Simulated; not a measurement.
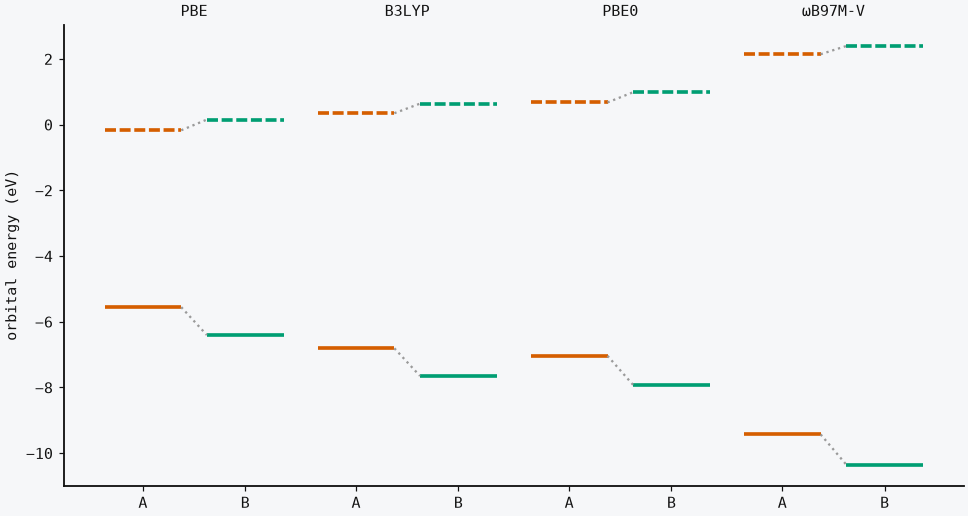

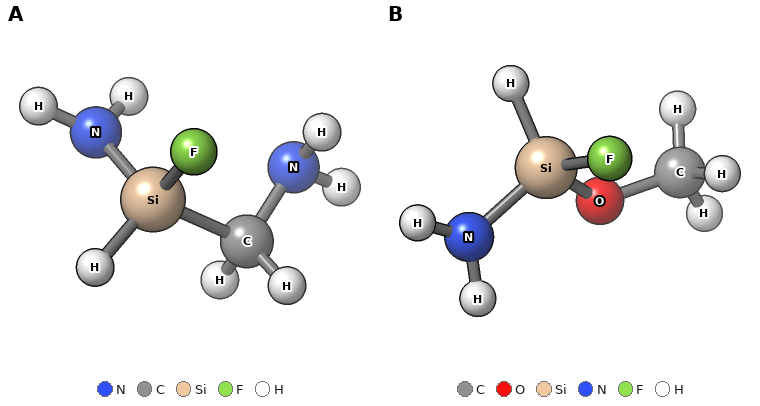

One change: A, CH₇FN₂Si (SMILES NC[Si@H](N)F), becomes B, CH₆FNOSi (SMILES CO[Si@@H](N)F). CH₄N (bound through C) on Si is replaced by CH₃O (bound through O). HOMO (solid) and LUMO (dashed) computed in def2-TZVPP at PBE0-D4/def2-TZVP geometries, both minima by their frequencies, gas phase. Empty levels above zero depend strongly on the basis.

### What does the change do to HOMO and LUMO?

PBE: the HOMO falls by 0.85 eV, the LUMO rises by 0.33 eV, and the separation goes from 5.38 to 6.56 eV. B3LYP: the HOMO falls by 0.84 eV, the LUMO rises by 0.29 eV, and the separation goes from 7.16 to 8.29 eV. PBE0: the HOMO falls by 0.88 eV, the LUMO rises by 0.31 eV, and the separation goes from 7.71 to 8.91 eV. ωB97M-V: the HOMO falls by 0.92 eV, the LUMO rises by 0.25 eV, and the separation goes from 11.57 to 12.74 eV.

### Do the functionals agree on the effect?

They agree on the direction for both levels; the HOMO shift lies between −0.92 and −0.84 eV and the LUMO shift between 0.25 and 0.33 eV, while the separations themselves differ by up to 6.2 eV between functionals.

Caveats: one conformer of each flexible molecule.
